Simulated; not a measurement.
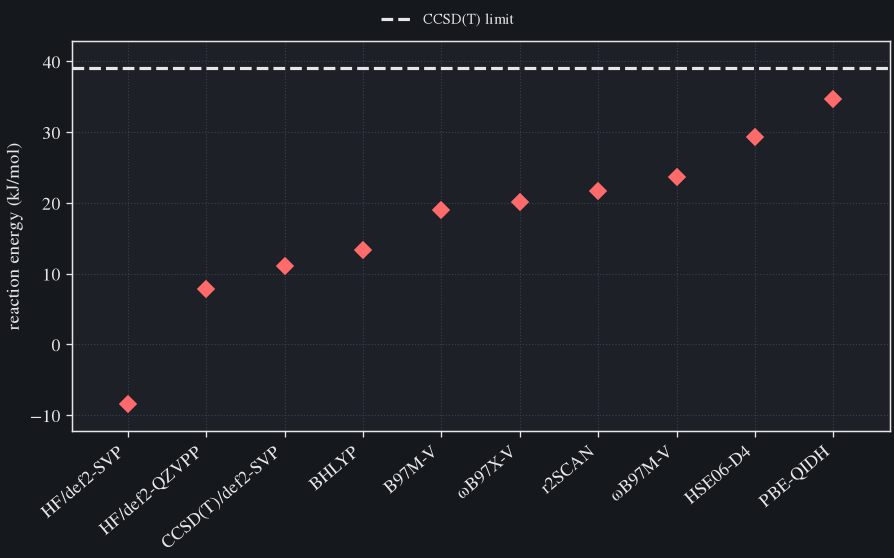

Electronic reaction energy of CH₅NSSi (SC1N[SiH2]1) + HF (F) → CH₄FNSi (FC1N[SiH2]1) + H₂S (S) (SMILES in brackets) at several levels (functionals in def2-TZVPP unless a basis is named), isolated molecules at PBE0-D4 triple-zeta geometries, minima by their frequencies, no zero-point or thermal terms. The line is frozen-core CCSD(T) at the basis limit (MP2 extrapolated from triple and quadruple zeta, plus CCSD(T) less MP2 in a smaller set). PBE-QIDH holds a correlation term that converges slowly with the basis, so part of the distance to the limit is basis error. No dispersion term is added to BHLYP, r2SCAN and PBE-QIDH. The distance of HF/def2-SVP and CCSD(T)/def2-SVP to the limit includes basis error. The limit lies 6.2 kJ/mol from CCSD(T)/def2-TZVPP, so the line itself is uncertain by a part of that.

Q: What do zero-point energy and temperature add?

A: Zero-point change −4.3 kJ/mol; at 298.15 K and 1 bar the CCSD(T) limit plus thermal terms gives an enthalpy of reaction of 34.2 and a free energy of 29.8 kJ/mol (harmonic PBE0-D4 modes, ideal gas).

Q: Which level comes closest to the line (CCSD(T) limit), and which misses most?

A: Closest PBE-QIDH (34.7 kJ/mol), against 39.1 kJ/mol; farthest HF/def2-SVP (−8.5 kJ/mol).
